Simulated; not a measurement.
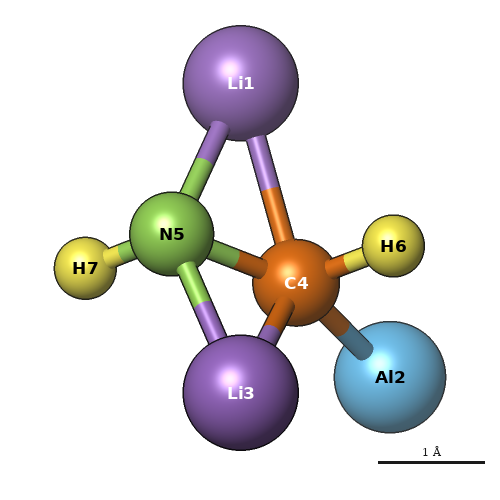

The atoms are numbered. Computed geometry: PBE0-D4/def2-TZVP optimisation. No frequency run is at hand to confirm it as a minimum.

Give the bond lengths.

```tsv
bond	length (Å)
Li1–C4	1.980
Li1–N5	1.856
Al2–C4	1.900
Li3–C4	1.980
Li3–N5	1.856
C4–N5	1.464
C4–H6	1.131
N5–H7	1.020
```

Timing: the PBE0-D4/def2-TZVP run behind this (7 atoms in its input) took 22 s of wall time on 2 threads of Arm Neoverse V2. The host was shared, and the program was a development build.
